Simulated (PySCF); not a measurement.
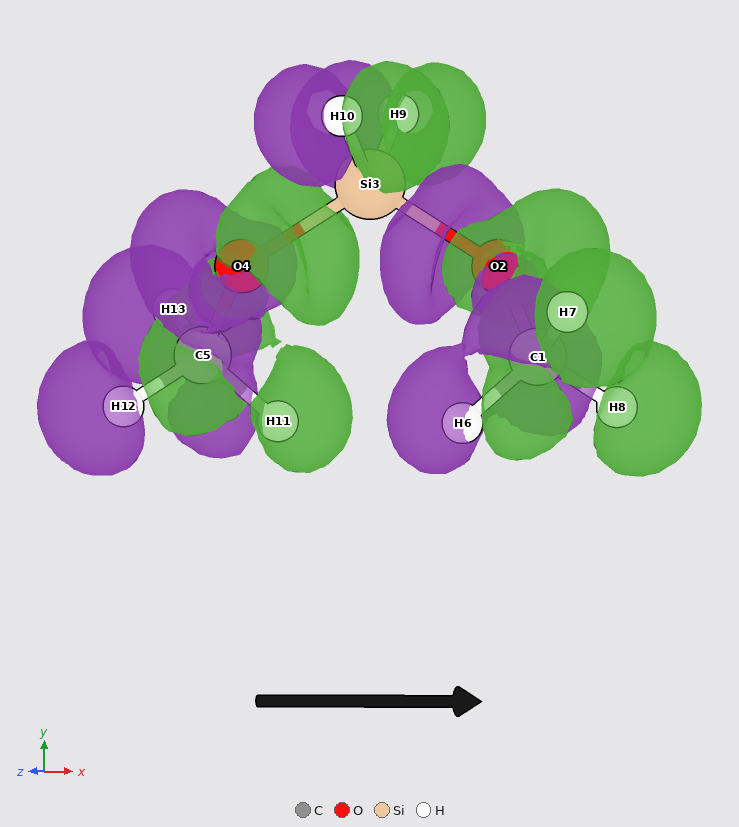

Figure 1: C2H8O2Si, SMILES `CO[SiH2]OC`. Change of the electron density in a uniform field of 0.21 V/Å along +x (arrow), surfaces at ±0.0015 e/Å³ (purple: gain, green: loss).

Method: B3LYP/def2-SVPD; geometry: GFN2-xTB; program: PySCF. No frequency check shows the geometry to be a minimum.

Input script:

```python
import numpy as np
from pyscf import gto, scf, dft
from pyscf.scf import atom_ks, atom_hf
from scipy.linalg import block_diag

def solve(mol, dm0=None, hcore=None):
    mf = (dft.UKS if mol.spin else dft.RKS)(mol, xc='b3lyp')
    mf.grids.level = 3
    mf = mf.density_fit(auxbasis='def2-universal-jkfit')
    mf.conv_tol, mf.max_cycle = 1e-8, 80
    if hcore is not None:
        mf.get_hcore = lambda *args: hcore
    mf.kernel(dm0)
    if not mf.converged:
        mf = mf.newton().run(mf.mo_coeff, mf.mo_occ, max_cycle=30)
    assert mf.converged, 'SCF not converged'
    return mf

mol = gto.M(atom='''
C      2.02320    -0.89073     0.21095
O      1.28175     0.06648    -0.48661
Si    -0.00014     0.93920    -0.00008
O     -1.28167     0.06626     0.48680
C     -2.02306    -0.89078    -0.21105
H      1.37404    -1.59720     0.73425
H      2.67344    -0.40693     0.94394
H      2.63846    -1.43297    -0.50894
H     -0.19318     1.67649    -1.23790
H      0.19317     1.67613     1.23858
H     -1.37386    -1.59706    -0.73457
H     -2.63828    -1.43328     0.50868
H     -2.67333    -0.40680    -0.94389
''', basis='def2-svpd', charge=0, spin=0, verbose=4)
field = np.array([0.004, 0.0, 0.0])  # atomic units
mol.set_common_orig(mol.atom_charges() @ mol.atom_coords() / mol.atom_charges().sum())
mf = solve(mol)
out = dict(dm0=mf.make_rdm1(), d0=mf.dip_moment(unit='AU'), e0=mf.e_tot)
for name, sign in (('p', 1), ('m', -1)):
    h = mf.get_hcore() + sign * np.einsum('x,xij->ij', field, mol.intor('int1e_r'))
    mi = solve(mol, mf.make_rdm1(), h)
    out.update({'dm' + name: mi.make_rdm1(), 'd' + name: mi.dip_moment(unit='AU'), 'e' + name: mi.e_tot})
# spherically averaged free atoms, for the promolecule
atm = atom_ks.get_atm_nrks(mol, xc='b3lyp')
pro = block_diag(*[(atm[a[0]][2] * atm[a[0]][3]) @ atm[a[0]][2].T for a in mol._atom])
np.savez('result.npz', pro=pro, **out)
```

Run with:

```sh
OMP_NUM_THREADS=1 python input.py
```

The run took 69 s on 1 thread of AMD EPYC 7571 (shared host), peak memory 0.81 GiB.

Partitions, critical points and surface values were worked out afterwards from this run's density.

How large is the response?

The induced dipole is 0.64 D (along the field); α along this axis, from the fields in both directions, is 63 bohr³ (9.4 Å³).

Which atoms gain and lose the most charge?

Electrons gather most on H13 (Hirshfeld charge changes by −0.006 e) and leave H7 most (+0.006 e); 0.064 electrons are displaced in all.
